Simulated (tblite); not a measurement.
Geometry relaxation of C₆H₆N₂O

System: C₆H₆N₂O.
Method: GFN2-xTB geometry optimisation, gas phase (tblite 0.8.0).

It belongs to a series of runs on one base structure; here: H on C replaced by CH=NH.

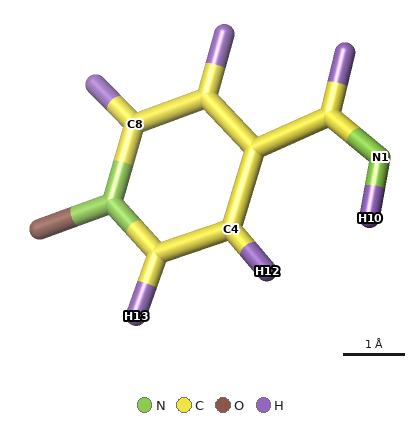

*The input geometry (stick view, seen at a tilt; atoms are numbered from 1 in the order of the input).*

**Summary**

| quantity | value |
| --- | --- |
| outcome | converged |
| total energy | −700.0122 eV |
| hardware | 1 CPU thread, shared host |
| peak memory | 0.18 GiB |

**Input file**
```
{"job": {"kind": "relax", "xc": "GFN2-xTB", "basis": "xTB"}, "charge": 0, "multiplicity": 1}
N      2.975900    -0.711700    -0.185000
C      2.154400     0.259000     0.080400
C      0.716200     0.120100     0.043500
C      0.062300    -1.040100    -0.315300
C     -1.326700    -1.052400    -0.311500
N     -2.045100     0.045100    -0.007600
O     -3.431000     0.019700    -0.028600
C     -1.425700     1.203500     0.340500
C     -0.043100     1.236100     0.360500
H      2.629500    -1.638900    -0.453300
H      2.598000     1.200100     0.368300
H      0.614200    -1.936400    -0.558800
H     -1.882700    -1.939900    -0.573100
H     -2.038800     2.069900     0.582800
H      0.438300     2.173700     0.635300
```

The first line tells a small driver script what to run in tblite; the rest is the geometry in Å.

Launched with:
```bash
OMP_NUM_THREADS=1 python <driver script> task.json out
```

**The program's output**
```
step      E/eV     max force
  0    -699.44856    4.907
  1    -699.85869    3.089
  2    -699.94445    1.470
  3    -699.97706    0.636
  4    -699.99490    0.361
  5    -700.00366    0.230
  6    -700.00677    0.121
  7    -700.00844    0.115
  8    -700.00978    0.089
  9    -700.01071    0.097
 10    -700.01114    0.050
 11    -700.01132    0.037
 12    -700.01145    0.037
 13    -700.01159    0.031
 14    -700.01168    0.025
 15    -700.01175    0.019
 16    -700.01181    0.021
 17    -700.01188    0.025
 18    -700.01195    0.024
 19    -700.01201    0.021
 20    -700.01207    0.017
 21    -700.01211    0.018
 22    -700.01214    0.014
 23    -700.01216    0.010
 24    -700.01218    0.013
 25    -700.01219    0.011
 26    -700.01221    0.009
```

**Trajectory as extended XYZ (Å, eV, eV/Å), 15 of the 27 frames kept, from step=0 to step=26**
```
15
Properties=species:S:1:pos:R:3:forces:R:3 step=0 energy=-699.44856
N     2.9759   -0.7117   -0.1850   -0.4600   1.7760   0.4610
C     2.1544    0.2590    0.0804    1.5620  -2.9870  -0.6970
C     0.7162    0.1201    0.0435    0.4290   0.8210   0.0890
C     0.0623   -1.0401   -0.3153   -1.1880  -0.4210   0.0510
C    -1.3267   -1.0524   -0.3115    0.4250  -0.1000  -0.1310
N    -2.0451    0.0451   -0.0076   -4.4820   0.4360   0.1540
O    -3.4310    0.0197   -0.0286    4.9060  -0.0890   0.0200
C    -1.4257    1.2035    0.3405    0.4580  -0.3530  -0.1440
C    -0.0431    1.2361    0.3605   -1.0760   0.9530   0.2840
H     2.6295   -1.6389   -0.4533   -0.2780   0.5950   0.1620
H     2.5980    1.2001    0.3683   -0.0150   0.0090  -0.0370
H     0.6142   -1.9364   -0.5588   -0.1740   0.0090  -0.0400
H    -1.8827   -1.9399   -0.5731   -0.1000   0.0870   0.0230
H    -2.0388    2.0699    0.5828    0.0680  -0.4450  -0.1230
H     0.4383    2.1737    0.6353   -0.0740  -0.2930  -0.0700
15
Properties=species:S:1:pos:R:3:forces:R:3 step=2 energy=-699.94445
N     2.9917   -0.7073   -0.1846   -0.0100   0.9430   0.2590
C     2.1657    0.2276    0.0751    0.7900  -0.9550  -0.1920
C     0.7183    0.1356    0.0442   -0.1240   0.0340  -0.0590
C     0.0432   -1.0401   -0.3108   -0.3400   0.2670   0.1780
C    -1.3326   -1.0487   -0.3130   -0.1980   0.2370   0.0200
N    -2.1047    0.0525   -0.0044    1.4680  -0.0700   0.0200
O    -3.3421    0.0167   -0.0286   -0.3900  -0.1370  -0.0400
C    -1.4304    1.1932    0.3363   -0.0090  -0.1160  -0.0540
C    -0.0572    1.2496    0.3645   -0.3130  -0.0580  -0.0310
H     2.6252   -1.6186   -0.4478   -0.2120   0.1280   0.0250
H     2.5952    1.1936    0.3653   -0.1140  -0.3330  -0.1260
H     0.6083   -1.9357   -0.5597   -0.3310   0.1810   0.0250
H    -1.8850   -1.9381   -0.5727   -0.1170   0.0220  -0.0010
H    -2.0362    2.0584    0.5797   -0.0320  -0.2160  -0.0570
H     0.4364    2.1693    0.6344   -0.0690   0.0730   0.0320
15
Properties=species:S:1:pos:R:3:forces:R:3 step=4 energy=-699.99490
N     3.0054   -0.6981   -0.1822    0.2220  -0.0710  -0.0120
C     2.1765    0.2125    0.0737   -0.1070  -0.0100   0.0180
C     0.7151    0.1375    0.0423    0.1000  -0.0250  -0.0110
C     0.0328   -1.0319   -0.3048    0.0360  -0.0070   0.0360
C    -1.3385   -1.0443   -0.3135    0.1000  -0.1700  -0.0570
N    -2.0815    0.0504   -0.0038   -0.1230  -0.0090  -0.0070
O    -3.3327    0.0123   -0.0297    0.1230  -0.0680  -0.0090
C    -1.4307    1.1908    0.3349    0.1660   0.0660   0.0140
C    -0.0639    1.2502    0.3642    0.1970   0.0890   0.0070
H     2.6201   -1.6077   -0.4451   -0.0010   0.1740   0.0390
H     2.5909    1.1808    0.3605   -0.0380  -0.1420  -0.0560
H     0.5958   -1.9289   -0.5587   -0.3080   0.1840   0.0410
H    -1.8892   -1.9361   -0.5724   -0.1220   0.0800   0.0130
H    -2.0376    2.0497    0.5774   -0.1360  -0.1140  -0.0290
H     0.4332    2.1707    0.6352   -0.1060   0.0230   0.0130
15
Properties=species:S:1:pos:R:3:forces:R:3 step=6 energy=-700.00677
N     3.0190   -0.6962   -0.1813   -0.0090  -0.0330   0.0020
C     2.1780    0.2051    0.0735    0.0050   0.0580   0.0060
C     0.7182    0.1376    0.0414    0.0770  -0.0140   0.0230
C     0.0296   -1.0276   -0.3005    0.0570   0.0200  -0.0010
C    -1.3371   -1.0476   -0.3154   -0.0560   0.0110   0.0130
N    -2.0764    0.0490   -0.0040    0.0330   0.0130  -0.0070
O    -3.3241    0.0076   -0.0304   -0.0770  -0.0110   0.0050
C    -1.4239    1.1914    0.3345    0.0040  -0.0490  -0.0170
C    -0.0581    1.2528    0.3638    0.1200   0.0070  -0.0100
H     2.6186   -1.5964   -0.4425    0.0580  -0.0230  -0.0140
H     2.5877    1.1703    0.3564    0.0190   0.0450   0.0100
H     0.5781   -1.9203   -0.5571   -0.0670  -0.0810  -0.0210
H    -1.8973   -1.9326   -0.5720   -0.0880   0.0220  -0.0040
H    -2.0446    2.0409    0.5751   -0.0760  -0.0730  -0.0170
H     0.4280    2.1741    0.6366   -0.0020   0.1080   0.0320
15
Properties=species:S:1:pos:R:3:forces:R:3 step=7 energy=-700.00844
N     3.0209   -0.6961   -0.1809   -0.0210   0.0000   0.0080
C     2.1787    0.2047    0.0735    0.0660   0.0320   0.0010
C     0.7207    0.1372    0.0418    0.0270   0.0110   0.0230
C     0.0301   -1.0264   -0.2998   -0.0260  -0.0110  -0.0120
C    -1.3375   -1.0482   -0.3154   -0.0180   0.0360   0.0180
N    -2.0756    0.0489   -0.0043    0.0130  -0.0010  -0.0060
O    -3.3241    0.0065   -0.0304   -0.0330   0.0120   0.0100
C    -1.4219    1.1906    0.3341    0.0130  -0.0280  -0.0130
C    -0.0543    1.2534    0.3635   -0.0030   0.0190   0.0000
H     2.6197   -1.5950   -0.4424    0.0520  -0.0580  -0.0220
H     2.5875    1.1695    0.3559    0.0320   0.0720   0.0190
H     0.5732   -1.9206   -0.5573   -0.0190  -0.1100  -0.0270
H    -1.9010   -1.9314   -0.5720   -0.0600   0.0220  -0.0030
H    -2.0478    2.0376    0.5743   -0.0310  -0.0780  -0.0200
H     0.4270    2.1773    0.6377    0.0100   0.0810   0.0220
15
Properties=species:S:1:pos:R:3:forces:R:3 step=9 energy=-700.01071
N     3.0229   -0.6965   -0.1802    0.0140   0.0180   0.0020
C     2.1825    0.2062    0.0737    0.0410  -0.0100   0.0030
C     0.7246    0.1371    0.0434   -0.0350   0.0150  -0.0010
C     0.0302   -1.0260   -0.2996   -0.0480  -0.0350  -0.0110
C    -1.3388   -1.0480   -0.3149    0.0270   0.0080  -0.0020
N    -2.0753    0.0488   -0.0048   -0.0030  -0.0090   0.0050
O    -3.3249    0.0061   -0.0297    0.0340   0.0400   0.0150
C    -1.4187    1.1886    0.3330    0.0020   0.0070  -0.0030
C    -0.0496    1.2557    0.3633   -0.0940   0.0210   0.0140
H     2.6240   -1.5962   -0.4434    0.0360  -0.0320  -0.0080
H     2.5894    1.1724    0.3563    0.0370   0.0400   0.0110
H     0.5654   -1.9263   -0.5588   -0.0040  -0.0440  -0.0070
H    -1.9086   -1.9282   -0.5721   -0.0060   0.0280   0.0020
H    -2.0535    2.0292    0.5722    0.0080  -0.0300  -0.0090
H     0.4258    2.1850    0.6399   -0.0080  -0.0170  -0.0100
15
Properties=species:S:1:pos:R:3:forces:R:3 step=11 energy=-700.01132
N     3.0240   -0.6964   -0.1801    0.0120   0.0070  -0.0020
C     2.1845    0.2070    0.0741   -0.0190   0.0050   0.0060
C     0.7240    0.1375    0.0437   -0.0010  -0.0070  -0.0080
C     0.0297   -1.0271   -0.3000    0.0020  -0.0040   0.0010
C    -1.3390   -1.0477   -0.3149    0.0130  -0.0030  -0.0060
N    -2.0750    0.0487   -0.0047    0.0070   0.0000   0.0040
O    -3.3242    0.0079   -0.0289    0.0010   0.0230   0.0100
C    -1.4189    1.1881    0.3325   -0.0040   0.0040   0.0010
C    -0.0509    1.2567    0.3638   -0.0140  -0.0170   0.0000
H     2.6272   -1.5979   -0.4440    0.0350   0.0110   0.0050
H     2.5917    1.1750    0.3569    0.0160  -0.0160  -0.0050
H     0.5631   -1.9299   -0.5595   -0.0120   0.0010   0.0040
H    -1.9109   -1.9261   -0.5721   -0.0060   0.0060  -0.0030
H    -2.0549    2.0260    0.5713   -0.0160   0.0170   0.0030
H     0.4251    2.1863    0.6400   -0.0160  -0.0280  -0.0120
15
Properties=species:S:1:pos:R:3:forces:R:3 step=13 energy=-700.01159
N     3.0251   -0.6952   -0.1801    0.0050   0.0060   0.0020
C     2.1844    0.2071    0.0745   -0.0140   0.0080  -0.0010
C     0.7234    0.1373    0.0433    0.0180  -0.0160   0.0010
C     0.0298   -1.0279   -0.3001    0.0030   0.0050   0.0000
C    -1.3387   -1.0477   -0.3153   -0.0120   0.0070   0.0020
N    -2.0744    0.0486   -0.0043   -0.0010   0.0130   0.0010
O    -3.3235    0.0103   -0.0278   -0.0250  -0.0050   0.0020
C    -1.4198    1.1884    0.3325    0.0030   0.0000   0.0050
C    -0.0524    1.2558    0.3639    0.0210  -0.0180  -0.0090
H     2.6311   -1.5979   -0.4439    0.0280   0.0130   0.0040
H     2.5937    1.1748    0.3569   -0.0040  -0.0200  -0.0040
H     0.5616   -1.9313   -0.5595    0.0000  -0.0010   0.0030
H    -1.9121   -1.9248   -0.5723   -0.0070  -0.0080  -0.0070
H    -2.0564    2.0259    0.5712   -0.0130   0.0160   0.0030
H     0.4237    2.1846    0.6391   -0.0010  -0.0020  -0.0020
15
Properties=species:S:1:pos:R:3:forces:R:3 step=15 energy=-700.01175
N     3.0265   -0.6936   -0.1798    0.0140   0.0060   0.0030
C     2.1842    0.2072    0.0747    0.0090  -0.0070  -0.0060
C     0.7239    0.1363    0.0431   -0.0020  -0.0100   0.0040
C     0.0296   -1.0284   -0.3002   -0.0140  -0.0030  -0.0020
C    -1.3391   -1.0473   -0.3155   -0.0160   0.0050   0.0020
N    -2.0746    0.0492   -0.0041   -0.0150   0.0100   0.0000
O    -3.3239    0.0116   -0.0268   -0.0140  -0.0130  -0.0010
C    -1.4200    1.1888    0.3327    0.0040  -0.0010   0.0030
C    -0.0524    1.2544    0.3636    0.0020   0.0050  -0.0040
H     2.6355   -1.5972   -0.4436    0.0160   0.0010   0.0000
H     2.5950    1.1738    0.3566   -0.0140   0.0030   0.0020
H     0.5601   -1.9325   -0.5594    0.0060  -0.0020   0.0010
H    -1.9135   -1.9240   -0.5728    0.0020  -0.0020  -0.0040
H    -2.0581    2.0261    0.5711    0.0100   0.0020   0.0000
H     0.4226    2.1835    0.6384    0.0120   0.0070   0.0010
15
Properties=species:S:1:pos:R:3:forces:R:3 step=17 energy=-700.01188
N     3.0287   -0.6921   -0.1794    0.0130   0.0010   0.0000
C     2.1844    0.2069    0.0743    0.0100  -0.0110  -0.0010
C     0.7241    0.1348    0.0432   -0.0150   0.0020  -0.0010
C     0.0285   -1.0291   -0.3004   -0.0100  -0.0030   0.0020
C    -1.3406   -1.0466   -0.3155   -0.0010  -0.0070  -0.0030
N    -2.0760    0.0501   -0.0039   -0.0100  -0.0060   0.0020
O    -3.3255    0.0118   -0.0261    0.0050  -0.0010   0.0000
C    -1.4201    1.1892    0.3332    0.0010  -0.0050  -0.0050
C    -0.0520    1.2535    0.3630   -0.0170   0.0130   0.0040
H     2.6406   -1.5966   -0.4433    0.0100  -0.0080  -0.0030
H     2.5948    1.1732    0.3566   -0.0180   0.0170   0.0050
H     0.5593   -1.9335   -0.5591   -0.0050   0.0040   0.0020
H    -1.9146   -1.9236   -0.5736    0.0010   0.0070  -0.0010
H    -2.0586    2.0267    0.5711    0.0230  -0.0010   0.0010
H     0.4227    2.1830    0.6379    0.0130  -0.0010  -0.0010
15
Properties=species:S:1:pos:R:3:forces:R:3 step=19 energy=-700.01201
N     3.0316   -0.6907   -0.1790   -0.0060  -0.0010  -0.0010
C     2.1848    0.2062    0.0740   -0.0070   0.0030   0.0070
C     0.7235    0.1336    0.0433    0.0000   0.0080  -0.0040
C     0.0269   -1.0298   -0.3005    0.0070   0.0070   0.0060
C    -1.3423   -1.0460   -0.3157    0.0080  -0.0110  -0.0040
N    -2.0776    0.0506   -0.0036    0.0080  -0.0110   0.0020
O    -3.3271    0.0118   -0.0254    0.0080   0.0070   0.0020
C    -1.4205    1.1892    0.3334    0.0010  -0.0070  -0.0080
C    -0.0523    1.2531    0.3626   -0.0040  -0.0010   0.0040
H     2.6462   -1.5964   -0.4432    0.0090  -0.0060  -0.0020
H     2.5931    1.1736    0.3568   -0.0190   0.0090   0.0010
H     0.5584   -1.9341   -0.5588   -0.0140   0.0050   0.0010
H    -1.9155   -1.9230   -0.5745   -0.0090   0.0010  -0.0010
H    -2.0573    2.0276    0.5713    0.0150   0.0030   0.0030
H     0.4238    2.1823    0.6372    0.0050  -0.0070  -0.0040
15
Properties=species:S:1:pos:R:3:forces:R:3 step=20 energy=-700.01207
N     3.0327   -0.6901   -0.1789   -0.0140   0.0010   0.0000
C     2.1848    0.2059    0.0741   -0.0130   0.0080   0.0070
C     0.7232    0.1333    0.0432    0.0080   0.0050  -0.0030
C     0.0263   -1.0300   -0.3004    0.0100   0.0070   0.0040
C    -1.3428   -1.0461   -0.3158    0.0060  -0.0060  -0.0010
N    -2.0781    0.0505   -0.0034    0.0130  -0.0060   0.0000
O    -3.3275    0.0120   -0.0251    0.0050   0.0060   0.0020
C    -1.4206    1.1890    0.3332    0.0030  -0.0040  -0.0050
C    -0.0525    1.2530    0.3625    0.0080  -0.0080   0.0010
H     2.6488   -1.5965   -0.4432    0.0070  -0.0010  -0.0010
H     2.5918    1.1740    0.3570   -0.0170   0.0030  -0.0010
H     0.5577   -1.9342   -0.5586   -0.0110   0.0010  -0.0010
H    -1.9161   -1.9228   -0.5749   -0.0110  -0.0040  -0.0020
H    -2.0563    2.0280    0.5715    0.0070   0.0040   0.0030
H     0.4244    2.1818    0.6369    0.0000  -0.0070  -0.0030
15
Properties=species:S:1:pos:R:3:forces:R:3 step=22 energy=-700.01214
N     3.0336   -0.6890   -0.1786   -0.0100   0.0050   0.0030
C     2.1843    0.2057    0.0744   -0.0100   0.0060   0.0010
C     0.7230    0.1330    0.0429    0.0040  -0.0070   0.0000
C     0.0258   -1.0300   -0.3001    0.0010  -0.0030  -0.0030
C    -1.3433   -1.0465   -0.3161   -0.0020   0.0020   0.0030
N    -2.0783    0.0502   -0.0032    0.0090   0.0060  -0.0010
O    -3.3277    0.0125   -0.0245    0.0040   0.0020   0.0010
C    -1.4205    1.1886    0.3329    0.0070   0.0030   0.0020
C    -0.0525    1.2525    0.3624    0.0120  -0.0070  -0.0030
H     2.6529   -1.5967   -0.4432   -0.0010   0.0060   0.0010
H     2.5891    1.1749    0.3572   -0.0080  -0.0010   0.0000
H     0.5560   -1.9345   -0.5584    0.0010  -0.0070  -0.0030
H    -1.9176   -1.9225   -0.5756   -0.0040  -0.0040   0.0000
H    -2.0546    2.0286    0.5718   -0.0010  -0.0010   0.0000
H     0.4253    2.1810    0.6362   -0.0030  -0.0010  -0.0010
15
Properties=species:S:1:pos:R:3:forces:R:3 step=24 energy=-700.01218
N     3.0334   -0.6882   -0.1783    0.0050   0.0040   0.0030
C     2.1837    0.2060    0.0746    0.0010  -0.0020  -0.0020
C     0.7231    0.1324    0.0428   -0.0070  -0.0080   0.0000
C     0.0257   -1.0303   -0.3001   -0.0050  -0.0110  -0.0050
C    -1.3435   -1.0466   -0.3161   -0.0010   0.0000   0.0000
N    -2.0779    0.0503   -0.0032    0.0000   0.0030  -0.0010
O    -3.3274    0.0130   -0.0241    0.0050   0.0030   0.0010
C    -1.4199    1.1886    0.3328    0.0030   0.0030   0.0030
C    -0.0519    1.2520    0.3622   -0.0010   0.0020  -0.0010
H     2.6545   -1.5964   -0.4432   -0.0070   0.0060   0.0010
H     2.5875    1.1753    0.3573   -0.0030   0.0040   0.0020
H     0.5553   -1.9350   -0.5585    0.0050  -0.0080  -0.0030
H    -1.9184   -1.9224   -0.5758    0.0020   0.0030   0.0020
H    -2.0539    2.0287    0.5719    0.0010  -0.0020   0.0000
H     0.4254    2.1806    0.6358    0.0020   0.0020   0.0000
15
Properties=species:S:1:pos:R:3:forces:R:3 step=26 energy=-700.01221
N     3.0337   -0.6871   -0.1778    0.0090   0.0010   0.0000
C     2.1830    0.2062    0.0746    0.0060  -0.0030  -0.0010
C     0.7227    0.1314    0.0427   -0.0040  -0.0010  -0.0020
C     0.0253   -1.0313   -0.3005    0.0000  -0.0050  -0.0010
C    -1.3439   -1.0467   -0.3161    0.0030  -0.0020  -0.0030
N    -2.0775    0.0508   -0.0032   -0.0040  -0.0040   0.0010
O    -3.3269    0.0136   -0.0238    0.0000   0.0050   0.0000
C    -1.4192    1.1888    0.3330   -0.0030  -0.0010  -0.0010
C    -0.0514    1.2515    0.3619   -0.0060   0.0030   0.0010
H     2.6556   -1.5956   -0.4431   -0.0070   0.0050   0.0020
H     2.5857    1.1759    0.3576   -0.0020   0.0030   0.0020
H     0.5550   -1.9361   -0.5589    0.0010  -0.0040  -0.0020
H    -1.9191   -1.9223   -0.5759    0.0000   0.0040   0.0030
H    -2.0532    2.0289    0.5720    0.0000   0.0000   0.0000
H     0.4258    2.1802    0.6355    0.0060  -0.0010   0.0000
```

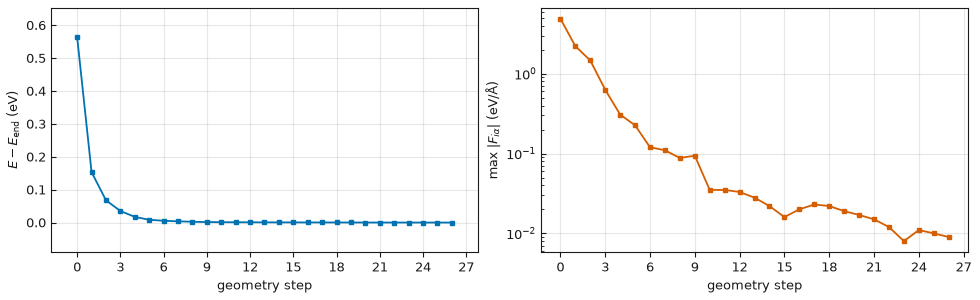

*Progress of the relaxation, step by step (steps are counted from 0).*

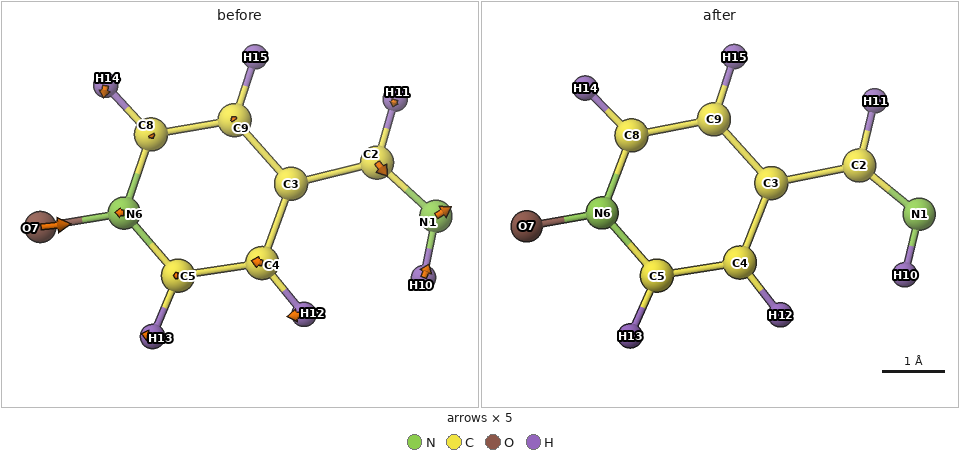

*Before (left) and after (right) the relaxation, at one scale (ball-and-stick view, seen at a tilt). The orange arrows give the displacements, magnified 5 times.*

The atom that moves furthest after the best rigid fit is O7 (0.10 Å). Largest moves by element: O 0.10 Å, N 0.06 Å, C 0.06 Å, H 0.06 Å. Distances before and after: N6–O7 1.386 → 1.250 Å, N1–C2 1.299 → 1.259 Å, C4–C5 1.389 → 1.369 Å, C3–C4 1.379 → 1.399 Å. Among the angles that change: N1–C2–C3 123.5° → 129.3°, C2–N1–H10 121.0° → 115.7°, C3–C2–H11 120.0° → 114.9°. Over 26 geometry steps the energy falls by 0.564 eV. Largest force component: 4.9 eV/Å at the start, 0.009 eV/Å at the end. (Atoms are counted from 1 in the order of the input.)

Time and hardware: the GFN2-xTB geometry optimisation behind this (15 atoms in its input) took 0.11 s (wall time) on one thread of Intel Xeon 6975P-C. The machine was shared with other jobs.
